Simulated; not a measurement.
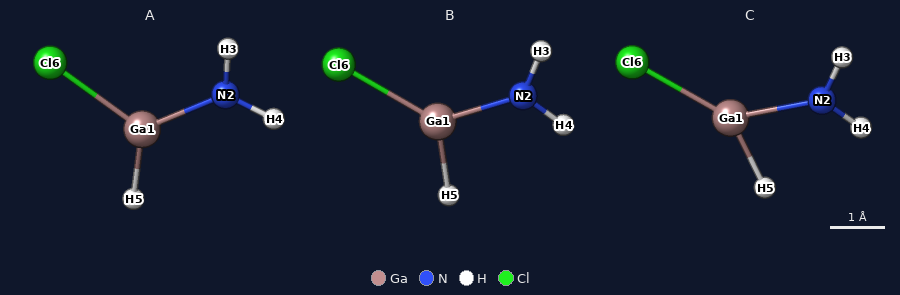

3 geometries from one relaxation of GaNH$_{3}$Cl, in shuffled order. The picture is a ball-and-stick view, seen at a tilt.

The run was meant to prepare an end point of a later path (reaction) calculation, from a guessed geometry; whether the relaxed structure still is that end point isn't judged here.

Level of theory: RKS PBE-D4/def2-TZVP. (no spin polarisation; force threshold 0.03 eV/Å; at most 50 steps)

Order the frames from highest to lowest energy.

C, B, A. They are steps 0, 2, 9, at +15.4 kcal/mol, +3.54 kcal/mol relative to the last. H5 moves most after the best rigid fit: 0.70 Å. By element the largest moves are H 0.70 Å, Cl 0.35 Å, Ga 0.30 Å, N 0.14 Å. Among the contacts that change: Ga1–N2 1.877 → 1.814 Å, Ga1–Cl6 2.127 → 2.164 Å, N2–H3 1.019 → 1.014 Å, Ga1–H5 1.548 → 1.553 Å. Bond angles that change, for instance: N2–Ga1–H5 84.6° → 126.1°, H5–Ga1–Cl6 144.6° → 120.6°, N2–Ga1–Cl6 129.9° → 113.3°. Over 8 accepted moves (9 points after the start) the energy falls by 15.4 kcal/mol. The largest force component goes from 1.4 to 0.0021 eV/Å. The line search rejected the trial step at point 5 of the run, counted from 0.

The PBE-D4/def2-TZVP relaxation behind this (6 atoms in its input) took 19 s (wall time) on 4 threads of Intel Xeon Platinum 8175M (Skylake/Cascade Lake), with a peak memory of 0.19 GiB. The command was `dft run input.yaml --threads 4 --pin off --max-ram 5120MiB --backend cpu --events-out ev --progress --plain --runs-dir out`. The host was shared with other jobs. The program was a development build.
